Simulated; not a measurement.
# ErAgC: from a guess to a relaxed structure

Aim: relax a trial structure of ErAgC and see where it ends.

Computed with an electronic-structure code (DFT PBE, scalar-relativistic, plane waves, PAW; 4f electrons in the core of a trivalent norm-conserving potential, unless a step's input says otherwise).

2 further runs of the same task are left out: 1 that didn't finish, 1 set aside as unsound or not needed.

### Step 1. The system as given

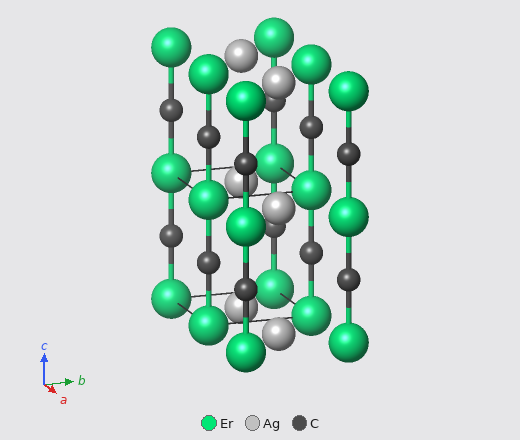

The starting structure, seen slightly off an axis (erbium green, silver light grey, carbon dark grey). 2×1×2 cells are drawn. Atoms on the faces are drawn again on the opposite ones.

Structure file:

```cif
data_structure
_symmetry_space_group_name_H-M 'P4/mmm'
_symmetry_Int_Tables_number 123
_cell_length_a 3.8732
_cell_length_b 3.8732
_cell_length_c 4.6109
_cell_angle_alpha 90.000
_cell_angle_beta 90.000
_cell_angle_gamma 90.000
_cell_volume 69.17
loop_
_atom_site_label
_atom_site_type_symbol
_atom_site_symmetry_multiplicity
_atom_site_Wyckoff_symbol
_atom_site_fract_x
_atom_site_fract_y
_atom_site_fract_z
_atom_site_occupancy
Er1 Er 1 a 0.00000 0.00000 0.00000 1
Ag1 Ag 1 c 0.50000 0.50000 0.00000 1
C1 C 1 b 0.00000 0.00000 0.50000 1
```

Recipe of the guess: random cell by space group and Wyckoff sites (P4/mmm, No. 123). Lengths come from tabulated atomic sizes and are only a guess.

### Step 2. The guess as it stands, on a coarse mesh

Input file input.yaml:

```yaml
crystal:
  lattice:
    - [3.87323009, 0.0, 0.0]
    - [0.0, 3.87323009, 0.0]
    - [0.0, 0.0, 4.61089929]
  atoms:
    - { symbol: Er, position: [0.0, 0.0, 0.0] }
    - { symbol: Ag, position: [0.5, 0.5, 0.0] }
    - { symbol: C, position: [0.0, 0.0, 0.5] }
basis:
  ecutwfc: 770
kpoints:
  mp_grid: { grid: [4, 4, 4] }
hamiltonian:
  xc: pbe
  pseudopotentials:
    kind: paw
    paw: { Er: "pseudopotentials/pbe/nc/lanthanide_3plus/Er.nc.paw" }
scf:
  occupations: { method: gaussian, width: 0.1 }
  lower_state_search: "off"
output:
  forces: true
  stress: true
  eigenvalues: true
```

Launch:

```
> dft run input.yaml --threads 1 --pin off --max-ram 2560MiB --backend cpu --events-out ev --progress --plain --runs-dir out
```

Output, cut to the lines that bear on the results:

```text
[...]
SCF converged after 10 iterations
Free energy (F): -9064.797696 eV
[...]
E sigma→0 (E₀):  -9064.792937 eV
Entropy (-TS):   -0.009518 eV (-3.173 meV/atom)
Fermi energy:    8.098731 eV
[...]
--- Forces (eV/Å), atoms counted from 1 ---
  atom   1  Er    -0.00000000     0.00000000     0.00000000
  atom   2  Ag     0.00000000     0.00000000     0.00000000
  atom   3  C     -0.00000000    -0.00000000     0.00000000
[...]
--- Stress (GPa, compression-positive) ---
       10.668695       0.000000       0.000000
        0.000000      10.668695       0.000000
        0.000000       0.000000      -4.592028
  P = ⅓ Tr σ = 5.5818 GPa (55.818 kbar)
--- Band table (eV; the first three rows and the last of 18) ---
  k-point 0: bands = ["-84.2599", "-47.8721", "-47.8721", "-47.4758", "-41.8550", "-15.8832", "-15.8832", "-15.6097", "-0.9772", "2.2898", "2.4516", "2.7157", "3.5738", "3.5738", "5.1147", "8.4541", "8.9462", "8.9462", "10.6940", "12.6100", "12.6100"]
[...]
```

Run time: 3.8 s. Hardware: 1 thread of Arm Neoverse V2, shared host; peak memory 0.36 GiB.

The probe gives pressure 5.6 GPa, largest force 0.00 eV/Å, gap on this mesh none (metal). A guess like this is first relaxed loosely on the coarse mesh.

(Part 1 of 3 ends here.)
